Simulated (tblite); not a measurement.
```xyz
18
charge 0, multiplicity 1
Cl    2.7356    0.5260    2.4710
B     2.7296   -0.1108    0.8739
Cl    4.2307   -0.6776    0.2614
Si    1.0624   -0.2092   -0.2008
C     0.1240    1.4503   -0.3263
C    -1.3156    1.1933   -0.7730
O    -2.0219    0.3140    0.0670
C    -1.6288   -1.0327   -0.0288
C    -0.2669   -1.3238    0.6023
H     1.2726   -0.6985   -1.5816
H     0.5883    2.1399   -1.0298
H     0.1003    1.9431    0.6465
H    -1.8929    2.1225   -0.7539
H    -1.3158    0.8031   -1.8022
H    -1.6149   -1.3413   -1.0852
H    -2.4156   -1.5912    0.4875
H    -0.3310   -1.1160    1.6713
H    -0.0488   -2.3850    0.4891
```

Work out the structure from the coordinates.

The molecule is C4H9BCl2OSi. As SMILES it reads `ClB(Cl)[SiH]1CCOCC1`. Independent rings (smallest set): 1 of 6 members. Among its groups: ether, Si–H bond. Coordination: 1 B trigonal planar; 1 Si tetrahedral; 4 C tetrahedral; 1 O bent.

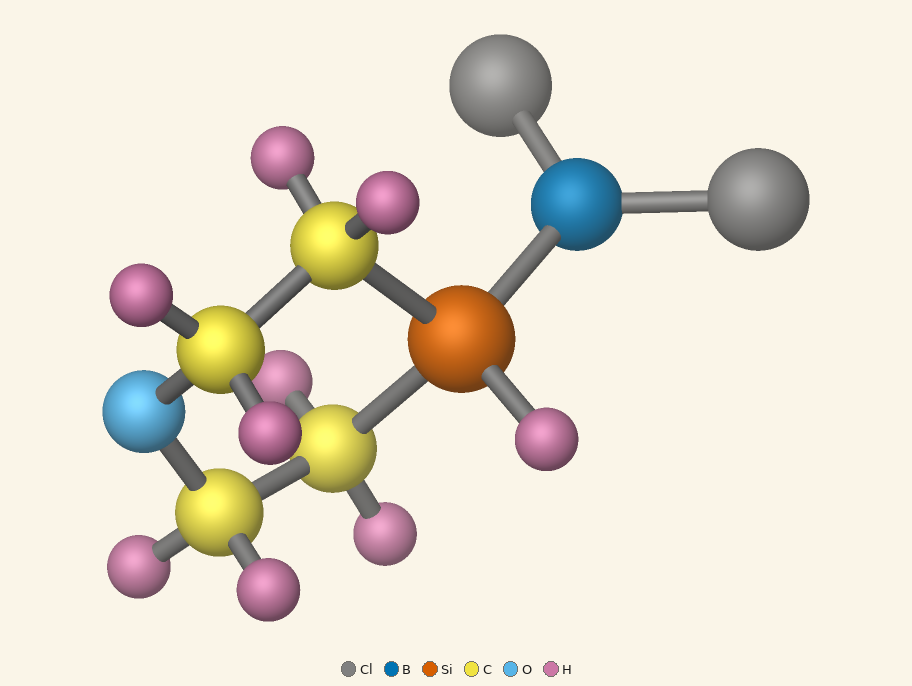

(Drawn from a calculation with tblite.)

Timing: the GFN2-xTB harmonic vibrations run behind this (18 atoms in its input) took 1.7 s on one thread of Arm Neoverse N1, with a peak memory of 0.18 GiB. The host was shared, so the time is rough.
